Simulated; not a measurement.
# Bond angles in 75SiO₂–12Al₂O₃–12CaO (mol %) glass

A 75SiO₂–12Al₂O₃–12CaO (mol %) glass at 2.61 g/cm³. 175 atoms were held at 4500 K as a melt, then quenched to 300 K at 20 K/ps, with the pair potential of Pedone and co-workers (2006). After that the atoms were relaxed with PBE in the fixed cell. The density is an input, not a result.

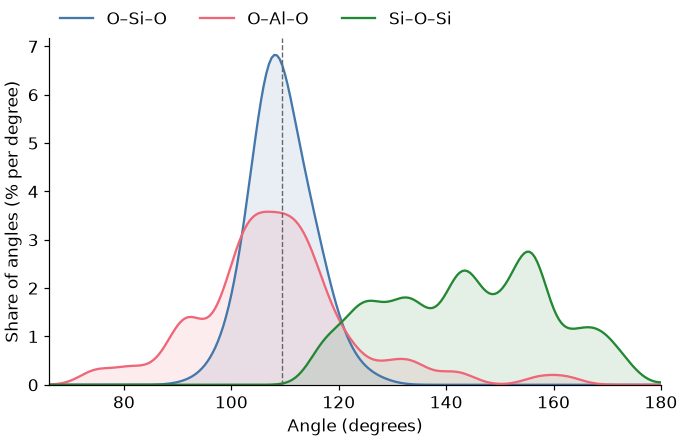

The O–Si–O angles average 109.4° with a standard deviation of 5.6°; every Si atom has four neighbours, and a regular tetrahedron has 109.5° (dashed). The O–Al–O angles average 108.4° with a standard deviation of 14.9°; 12 of the 14 Al atoms have four neighbours and 2 five, counted to 2.4 Å. The Si–O–Si angles average 144.2° with a standard deviation of 15.1°. Real glass of this kind has fewer aluminium atoms without exactly four oxygens; some of these come from the fast quench. The curves are smoothed by 3°.

Values given without a source come from calculations.

Measured cost: 9 min on 4 threads of Arm Neoverse V2, shared host (relaxation of atoms, PBE, CaAl2Si6O16, 175 atoms, k-mesh 1×1×1, cutoff 420 eV).
